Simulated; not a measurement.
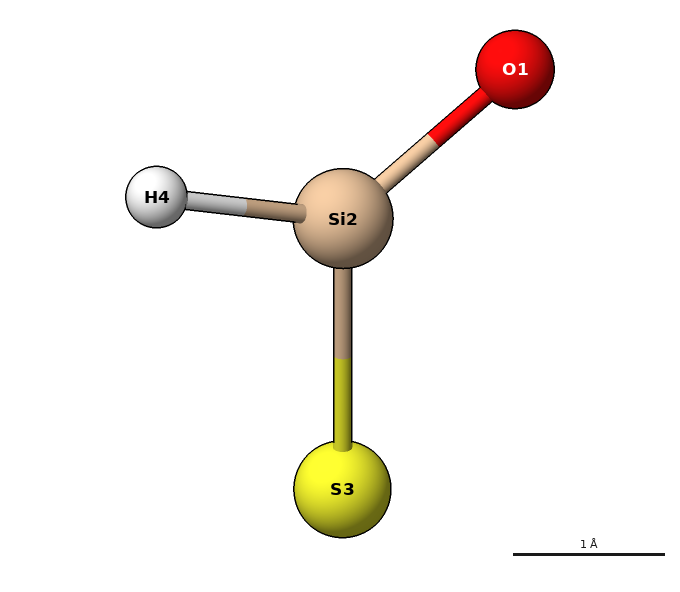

Orthographic view with a scale bar. State: neutral, doublet. The geometry was computed by an optimisation with PBE0-D4/def2-TZVP. No frequency run is at hand to confirm it as a minimum.

Write Cartesian coordinates in Å in the frame of the picture: x to the right, y up, z towards the viewer, origin at the mean of the atomic positions.

```xyz
4
HOSSi
O    1.17   1.16  -0.01
Si   0.03   0.17   0.08
S    0.02  -1.64  -0.94
H   -1.22   0.31   0.88
```

The PBE0-D4/def2-TZVP run behind this (4 atoms in its input) needed 38 s of wall time on 2 threads of Arm Neoverse V2. The host was shared, so the time is rough. The program was a development build.
